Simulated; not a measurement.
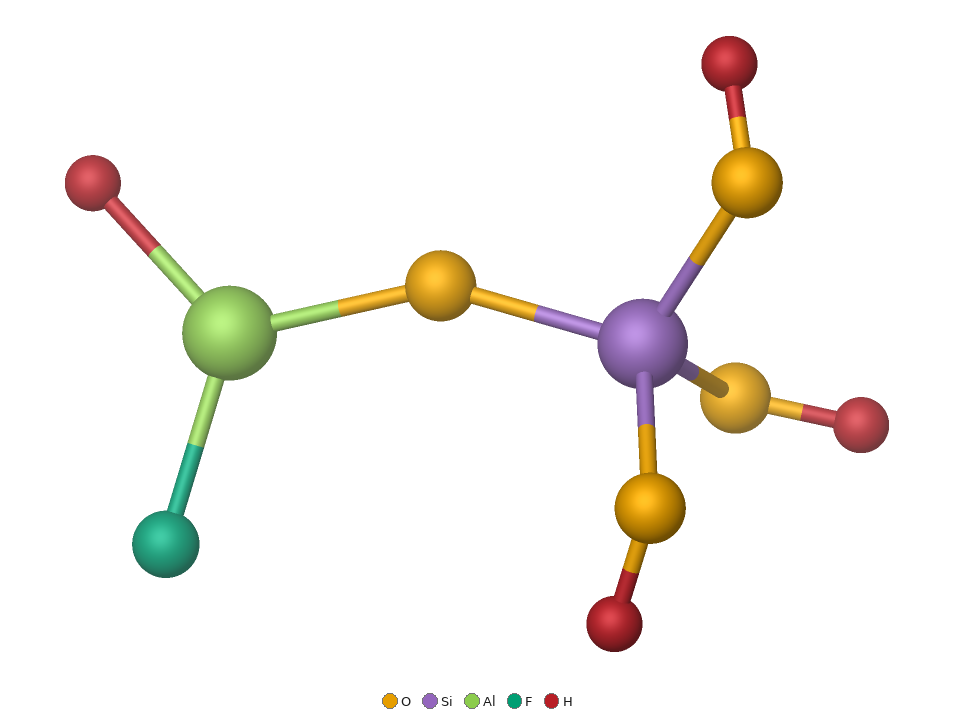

The structure as it stands in the input.

Input file:

```yaml
crystal:
  periodic: [false, false, false]
  atoms:
    - {symbol: O, position_ang: [-1.418480, 0.586822, -1.108637]}
    - {symbol: Si, position_ang: [-0.773056, 0.069422, 0.305666]}
    - {symbol: O, position_ang: [-0.571583, 1.290131, 1.366537]}
    - {symbol: O, position_ang: [-1.740198, -0.964305, 1.108965]}
    - {symbol: O, position_ang: [0.616346, -0.638111, -0.123127]}
    - {symbol: Al, position_ang: [2.216960, -0.585566, -0.611433]}
    - {symbol: F, position_ang: [2.975577, 0.874953, -0.653527]}
    - {symbol: H, position_ang: [-2.300517, 0.958825, -1.064622]}
    - {symbol: H, position_ang: [-0.158390, 2.087554, 1.033739]}
    - {symbol: H, position_ang: [-1.783106, -1.861333, 0.777565]}
    - {symbol: H, position_ang: [3.001848, -1.875592, -1.010428]}
basis:
  gaussian: {orbitals: "6-31G*"}
hamiltonian: {xc: {name: BLYP}}
md: {timestep: 1 fs, n_steps: 30, ensemble: nvt_nose_hoover, temperature: 500, initial_velocities: maxwell_boltzmann, seed: 153}
```

Command:

```sh
dft run in.yaml --threads 2 --pin off --events-out ev --progress --plain --max-ram 32768MiB --backend cpu
```

Result (its end):

```
mean field -25449.67040836 eV, -935.2581371012 hartree, gradient 1.3e-5 eV, S^2 0.000000; 1 other end points of the search recorded, 0 dependent functions left out
the calculation of the forces begins
reference -25449.67081104 eV, -935.2581518992 hartree; 36, 36 occupied and 85, 85 virtual orbitals, 1258 factors
md step    30: t =    30.00 fs  T =   291.5 K  F+E_penalty+E_count = -25449.67040836 eV  E_kin = 0.339163 eV  conserved = -25449.33742756 eV  (30 SCF iters)
Total energy: -25449.67081104 eV, -935.2581518992 hartree
Atom 0 at    -1.431524     0.585702    -1.186498 Å, force    -1.003538    -0.237076     0.607881 eV/Å
Atom 1 at    -0.788651     0.124185     0.328194 Å, force     0.333725    -1.690863    -0.936466 eV/Å
Atom 2 at    -0.514651     1.426897     1.315901 Å, force    -0.110000    -2.096631     0.863671 eV/Å
Atom 3 at    -1.704483    -1.032480     1.140984 Å, force     1.034364    -1.089186     0.587938 eV/Å
Atom 4 at     0.589545    -0.812276    -0.039631 Å, force     0.549460     1.089764    -0.280999 eV/Å
Atom 5 at     2.176970    -0.567132    -0.769438 Å, force    -0.781037     0.450024     0.513044 eV/Å
Atom 6 at     3.005927     0.862547    -0.426411 Å, force    -0.210379    -0.472734    -0.142993 eV/Å
Atom 7 at    -2.409048     0.394796    -1.367918 Å, force     1.419621     0.185024     0.507879 eV/Å
Atom 8 at    -0.470789     2.284648     0.945275 Å, force     0.103544     1.980526    -1.008246 eV/Å
Atom 9 at    -1.096888    -1.831229     1.421009 Å, force    -1.325165     1.902307    -0.793391 eV/Å
Atom 10 at     2.831391    -1.630734    -1.734962 Å, force    -0.010596    -0.021155     0.081683 eV/Å
Dipole moment:    -0.118258    -0.067572    -0.181658 e Å
```

The run converged.

Cost: the calculation behind this (11 atoms in its input) needed 62 s (wall time) on 2 threads of AMD EPYC 7R13. The host was shared, so the time is rough. The program was a development build.
